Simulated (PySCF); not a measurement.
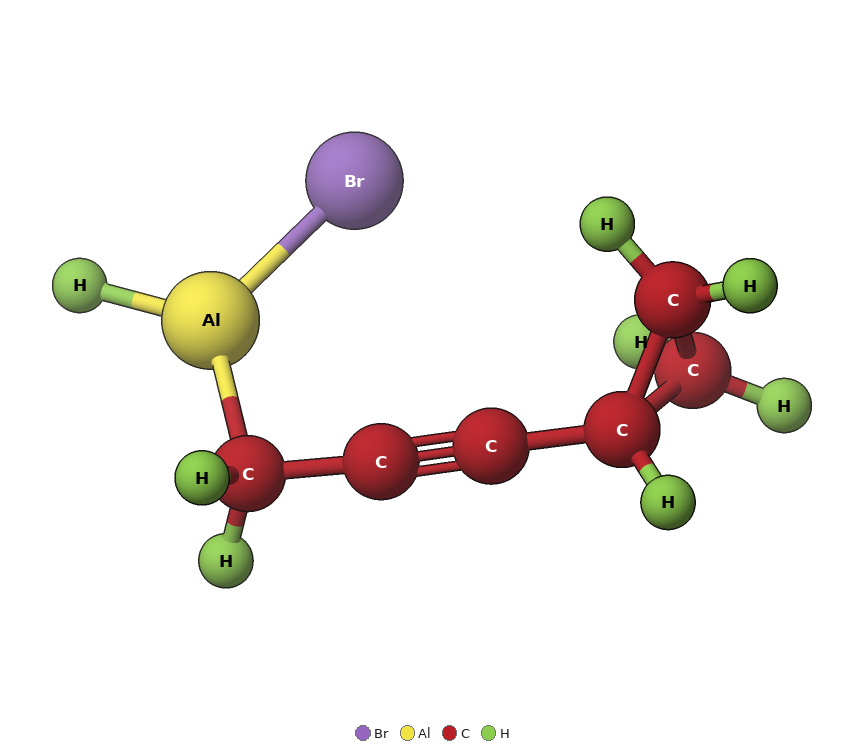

The geometry was computed by an optimisation with GFN2-xTB. No frequency run is at hand to confirm it as a minimum. Method: B3LYP/def2-SVPD, gas phase (PySCF 2.14.0). Excitations: vertical, linear response.

What does the calculation give?

The species is C6H8AlBr (`[Br][AlH][CH2]C#CC1CC1`).
- dipole moment: 1.21 D
- HOMO energy (Kohn–Sham orbital): −6.54 eV
- LUMO energy (Kohn–Sham orbital): −1.64 eV
- HOMO–LUMO gap: 4.90 eV
- mean static polarisability: 116.6 bohr³
- lowest vertical singlet excitation: 4.01 eV
- its oscillator strength: 0.000
- brightest of the 8 lowest singlets: 6.08 eV
- its oscillator strength: 0.03

The geometry is semi-empirical. Around Al, Br such bond lengths and angles can be off by a tenth of an ångström or more and by several degrees, and values that hang on the shape move with them.

Cost: the TDDFT B3LYP/def2-SVPD run behind this (16 atoms in its input) took 1.9 min (wall time) on one thread of Arm Neoverse N1, with a peak memory of 0.98 GiB. The host was shared with other jobs.
